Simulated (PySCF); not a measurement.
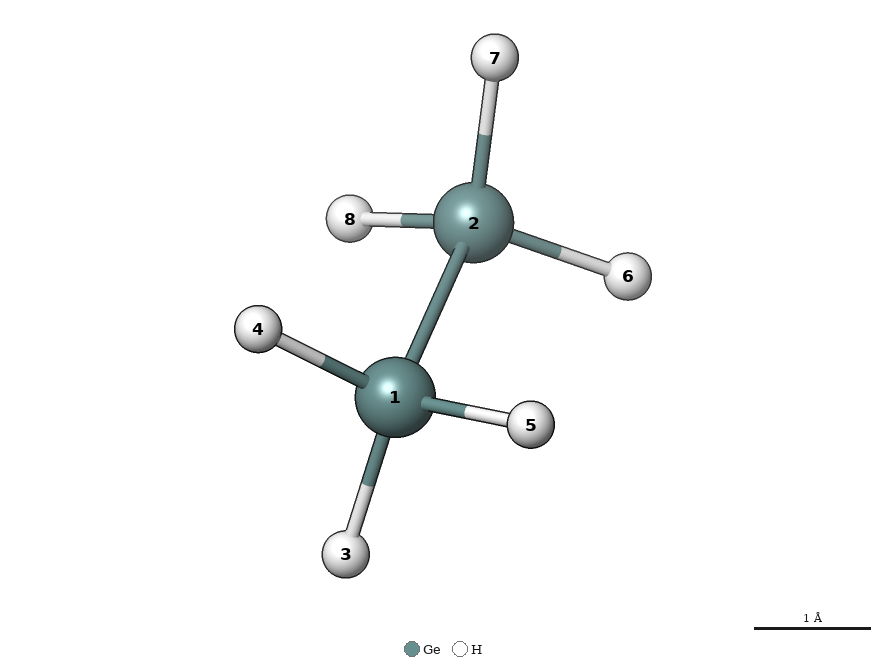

Atoms carry their numbers in the input. The geometry was computed by an optimisation with PBE0-D3(BJ)/def2-SVP. No frequency run is at hand to confirm it as a minimum.

Estimate the angles Ge2–Ge1–H3, H3–Ge1–H4.

| angle | degrees |
| --- | --- |
| Ge2–Ge1–H3 | 110.2 |
| H3–Ge1–H4 | 108.6 |

The PBE0-D3(BJ)/def2-SVP geometry optimisation behind this (8 atoms in its input) needed 18 s on one thread (processor not recorded).
